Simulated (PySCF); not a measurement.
Run report: CoO, EPR calculation

The run: EPR calculation of CoO, multiplicity 4. Method and program: UKS HF, IGLO-III on O, def2-TZVP-core on Co, non-relativistic, mean-field spin-orbit, GIAO (PySCF 2.14.0).

The run did not end well.

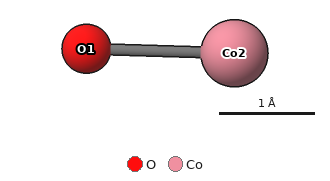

Fig. 1: The structure as given in the input (ball-and-stick view, seen at a tilt; atoms are numbered from 1 in the order of the input). Sticks mark near contacts.

Input file
```
{"job": {"kind": "epr", "xc": "HF"}, "charge": 0, "multiplicity": 4}
O      0.782754    -0.005913    -0.005553
Co    -0.777234     0.008443    -0.022737
```

The first line tells a small driver script what to run in PySCF; the rest is the geometry in Å.

Machine: 1 CPU thread, shared host.

Log
```
UKS, final grid
  cycle   1  E = -1447.57474972  |g| = 5.45e+00
  cycle   2  E = -1432.64004003  |g| = 1.05e+01
  cycle   3  E = -1452.81095421  |g| = 4.10e+00
  cycle   4  E = -1454.94104472  |g| = 2.05e+00
  cycle   5  E = -1455.83157595  |g| = 9.48e-01
  cycle   6  E = -1456.02733614  |g| = 5.02e-01
  cycle   7  E = -1456.07945189  |g| = 3.08e-01
  cycle   8  E = -1456.12035085  |g| = 6.78e-02
  cycle   9  E = -1456.12643764  |g| = 3.34e-02
  cycle  10  E = -1456.12946271  |g| = 2.12e-02
[... 160 cycles left out ...]
  cycle 111  E = -1456.13310828  |g| = 1.92e-02
  cycle 112  E = -1456.13365727  |g| = 1.65e-02
  cycle 113  E = -1456.13318051  |g| = 2.09e-02
  cycle 114  E = -1456.13284281  |g| = 1.97e-02
  cycle 115  E = -1456.13283190  |g| = 1.53e-02
  cycle 116  E = -1456.13354450  |g| = 9.56e-03
  cycle 117  E = -1456.13589206  |g| = 1.92e-02
  cycle 118  E = -1456.13419291  |g| = 2.77e-02
  cycle 119  E = -1456.13445756  |g| = 2.26e-02
  cycle 120  E = -1456.13288811  |g| = 3.16e-02
E = -1456.13288811 Eh   <S^2> = 3.8064 (exact 3.7500)
```

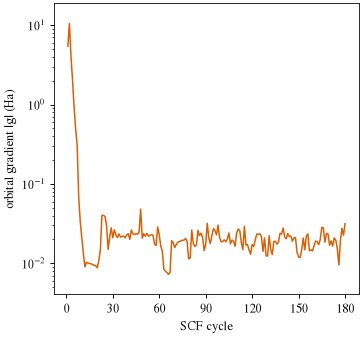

Fig. 2: Convergence of the self-consistent field: orbital gradient |g| against the SCF cycle. All cycles printed in the log are drawn one after another.

What the run reported

| quantity | value |
| --- | --- |
| outcome | not converged |
| total energy | −1456.132888 hartree |
| ⟨S²⟩ | 3.806 |
| wall time | 15 s |
| peak memory | 0.51 GiB |

Diagnosis

The run did not converge. At least one of its steps failed, so the values that rest on that step are not results.
